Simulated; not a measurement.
BSiH7O: several calculations on one system

## 1. Relaxation

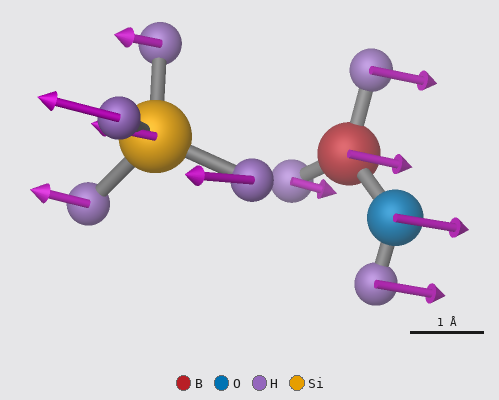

A relaxation of BSiH$_{7}$O. The starting structure is drawn; purple arrows show the displacements, magnified 2 times. The two geometries are superimposed by the best rigid fit.

A ball-and-stick model, seen at a tilt.

The run was meant to prepare an end point of a later path (reaction) calculation, from a guessed geometry; whether the relaxed structure still is that end point isn't judged here.

These are results of an electronic-structure code, RKS B3LYP/def2-SVP, not measurements.

Input
```yaml
crystal:
  periodic: [false, false, false]
  atoms:
    - { symbol: B, position_ang: [-0.008047, -0.35363, 0.101349] }
    - { symbol: O, position_ang: [-0.107905, -0.94172, 1.341483] }
    - { symbol: H, position_ang: [-1.00579, -0.930565, 1.696809] }
    - { symbol: H, position_ang: [1.085034, -0.357345, -0.405717] }
    - { symbol: H, position_ang: [-0.979296, 0.098925, -0.464021] }
    - { symbol: Si, position_ang: [0.127369, 2.644372, 1.083125] }
    - { symbol: H, position_ang: [0.850836, 3.52379, 2.046183] }
    - { symbol: H, position_ang: [0.821621, 2.676114, -0.234793] }
    - { symbol: H, position_ang: [-1.272131, 3.132201, 0.917646] }
    - { symbol: H, position_ang: [0.100609, 1.262558, 1.590634] }
basis:
  gaussian: { orbitals: def2-SVP }
hamiltonian:
  xc: b3lyp
relax:
  f_tol: 0.03
  max_steps: 50
output:
  orbitals: {}
```

Launched with:
```bash
dft run input.yaml --threads 2 --pin off --max-ram 3072MiB --backend cpu --events-out ev --progress --plain --runs-dir out
```

What did the optimiser do to the structure, and how much energy did it gain?

Answer. The largest moves after the best rigid fit, 0.62 Å, are those of O2 and H10. Largest moves by element: H 0.62 Å, O 0.62 Å, Si 0.52 Å, B 0.51 Å. Some distances before and after: B1–O2 1.376 → 1.347 Å, Si6–H10 1.472 → 1.491 Å. After 8 accepted moves (9 points after the start) the energy has fallen by 23.5 kJ/mol. Largest force component: 0.98 eV/Å at the start, 0.028 eV/Å at the end. The line search rejected the trial step at point 4 of the run, counted from 0. The run took 13 s on 2 threads of Arm Neoverse V2, with other jobs on the host, peak memory 0.14 GiB.

Limits of the set-up: the start holds two separate molecules, 2.2 Å apart at their closest, whose relative position is a soft coordinate and is computed without a dispersion correction.

## 2. Relaxation

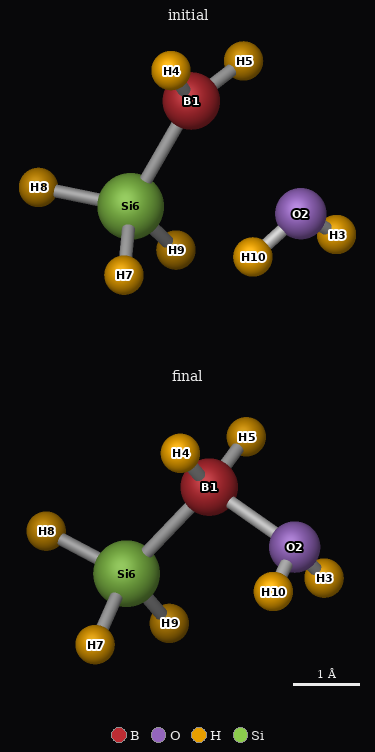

The structure of BSiH7O before (top) and after (bottom) a relaxation, at one scale.

The picture is a ball-and-stick view, seen at a tilt.

The run was meant to prepare an end point of a later path (reaction) calculation, from a guessed geometry; whether the relaxed structure still is that end point isn't judged here.

Theory: RKS B3LYP/def2-SVP. (no spin polarisation; force threshold 0.03 eV/Å; at most 50 steps)

What changed between the two?

The energy falls by 0.507 eV in 11 geometry steps. The largest force component goes from 0.75 to 0.027 eV/Å. H10 moves most after the best rigid fit: 0.62 Å. Largest moves by element: H 0.62 Å, B 0.51 Å, O 0.48 Å, Si 0.12 Å. Near-neighbour distances that change, for instance: B1–O2 2.595 → 1.703 Å, B1–Si6 1.973 → 2.035 Å, O2–H10 0.986 → 0.972 Å, Si6–H9 1.496 → 1.508 Å. New bonds form, among them: B1–O2 (2.59 → 1.70 Å). Among the angles between lasting bonds that change: H5–B1–Si6 121.9° → 114.9°, H4–B1–Si6 119.9° → 114.8°, H4–B1–H5 117.9° → 114.5°. The run took 17 s on 2 threads of Arm Neoverse V2, on a shared host, peak memory 0.15 GiB.

## 3. Path

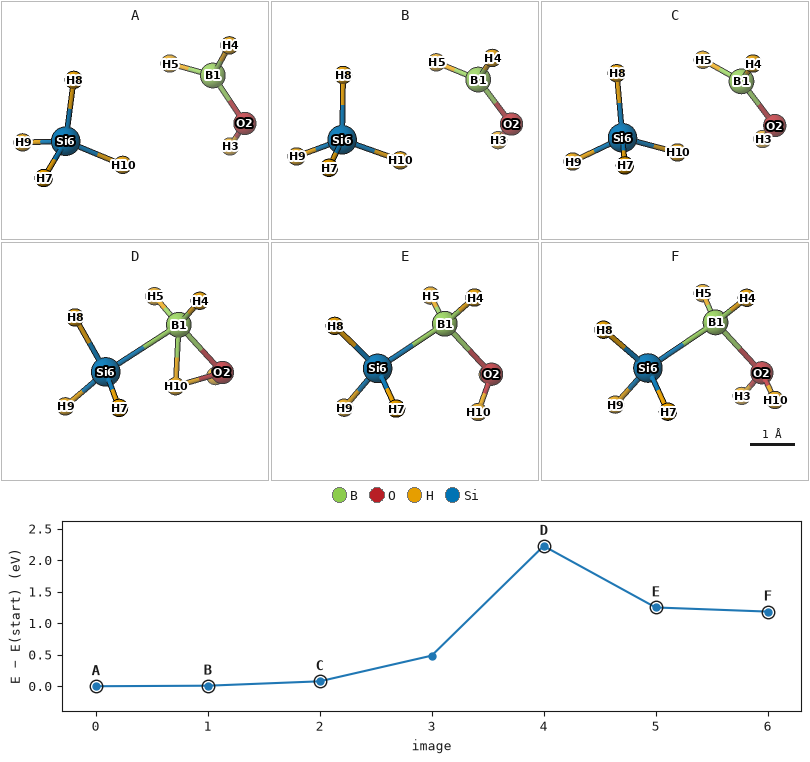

A nudged-elastic-band calculation for BSiH7O, made up at the start of BH3O and SiH4. Images are numbered from 0 (start) to 6 (end). Frames A to F are images 0, 1, 2, 4, 5, 6. A ball-and-stick model, seen at a tilt.

Method: RKS B3LYP/def2-SVP. Settings: 5 movable images; climbing image; force threshold 0.05 eV/Å; iteration limit 60; starting path through a guess of the saddle point.

What happens along the path, and what is the barrier?

Forward barrier 2.23 eV, backward barrier 1.04 eV, with image 4 at the top; the reaction energy is +1.18 eV. Breaking: Si6–H10 (1.49 → 1.90 at the top → 3.10 Å). Forming: B1–Si6 (4.18 → 2.20 at the top → 2.04 Å), O2–H10 (3.44 → 1.24 at the top → 0.97 Å). The band converged in 30 iterations. The largest component of the band force went from 9.2 to 0.025 eV/Å. The climbing image converged on the top of the path. Its vibrational analysis gives one imaginary mode (1389i cm⁻¹), as a transition state must have.

Limits of the set-up: the start holds two separate molecules, 3.3 Å apart at their closest, whose relative position is a soft coordinate and is computed without a dispersion correction.

The run took 2.8 min on 2 threads of Arm Neoverse V2 (shared host), peak memory 0.15 GiB.
